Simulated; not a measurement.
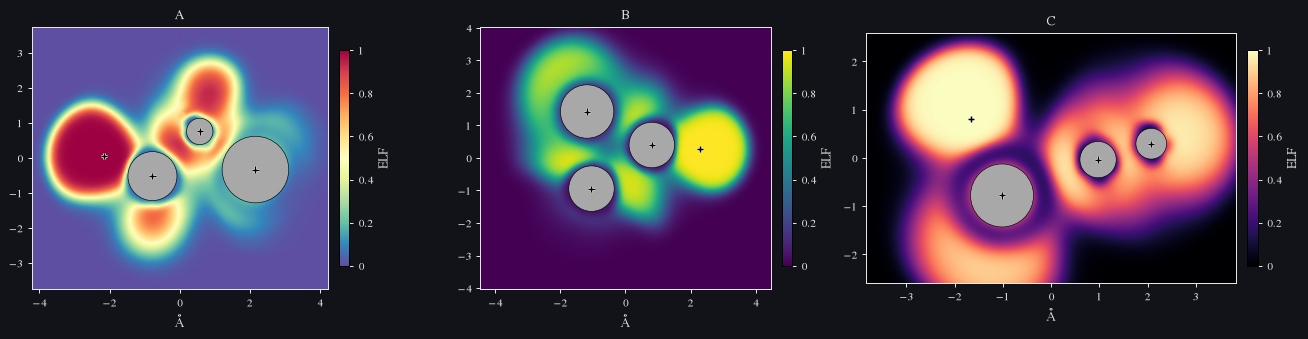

The electron localisation function of 3 systems, each on a plane through atoms (crosses mark nuclei in the plane; grey discs cover the cores).

Computed with isolated molecule in a Gaussian basis; Kohn-Sham density functional theory, functional PBE0.

System 1: CH$_{2}$NSb, the plane of atoms C1, Sb3 and H4. Geometry: B3LYP-D4/def2-TZVP; core potentials replace the inner electrons of Sb.

```xyz
5

C    -1.6317   -2.9234   -0.5877
N    -2.3215   -3.8384   -0.7175
Sb   -0.4290   -1.2243   -0.1571
H    -0.8691   -0.4743   -1.6319
H     0.9421   -1.9456   -0.8859
```

System 2: CH$_{3}$CuGeSi, the plane of atoms C1, Si4 and H6. Geometry: r2SCAN-D4/def2-SVP.

```yaml
atoms:
  - { symbol: C, position_ang: [-0.7682, 2.4364, -0.5534] }
  - { symbol: Cu, position_ang: [-1.3874, 2.1086, 1.2416] }
  - { symbol: Ge, position_ang: [0.1585, 0.7363, -0.0565] }
  - { symbol: Si, position_ang: [0.9775, 3.0015, -0.2698] }
  - { symbol: H, position_ang: [-1.6367, 2.7310, -1.1655] }
  - { symbol: H, position_ang: [1.7378, 3.2940, -1.5257] }
  - { symbol: H, position_ang: [1.2525, 4.0815, 0.7322] }
```

System 3: F$_{2}$GeHSi$_{2}$ (SMILES F[Si]1(F)[SiH]=[Ge]1) (doublet), the plane of atoms Si4, Ge3 and Si5. Geometry: PBE0-D3(BJ)/def2-SVP.

```tsv
atom	x (Å)	y (Å)	z (Å)
F	-1.7154	-0.3333	-1.0740
F	-0.9072	0.0812	-3.4074
Ge	1.1215	-2.3417	-1.7916
Si	-0.7982	-1.0137	-2.2207
Si	-0.7483	-3.2688	-2.6039
H	-1.6449	-4.3564	-3.1076
```

### Match each panel to its system.

Panel A is system 2, CH$_{3}$CuGeSi: the plane holds C, Cu, Si and H. C–Si (1.86 Å): the ELF peaks at about 0.90 between the atoms: localised, covalent bonding. Panel B is system 3, F$_{2}$GeHSi$_{2}$: the plane holds Ge, Si and H. Si–Ge (2.24 Å): the ELF peaks at about 0.70 in the valence shell of Si, 1.0 Å from its nucleus, and is about 0.65 at the midpoint. Panel C is system 1, CH$_{2}$NSb: the plane holds C, N, Sb and H. C–N (1.15 Å): the ELF peaks at about 0.85 between the atoms: a short, multiple covalent bond.

Cost: 3 timed runs behind this (inputs of 5 to 7 atoms) took 1.2 to 13 s of wall time each, on 2 threads of Intel Xeon 6975P-C (Granite Rapids). Launch command: `dft run input.yaml --threads 2 --pin off --max-ram 4350MiB --events-out events.jsonl --progress --plain --runs-dir runs`. The hosts were shared with other jobs. The program was a development build.
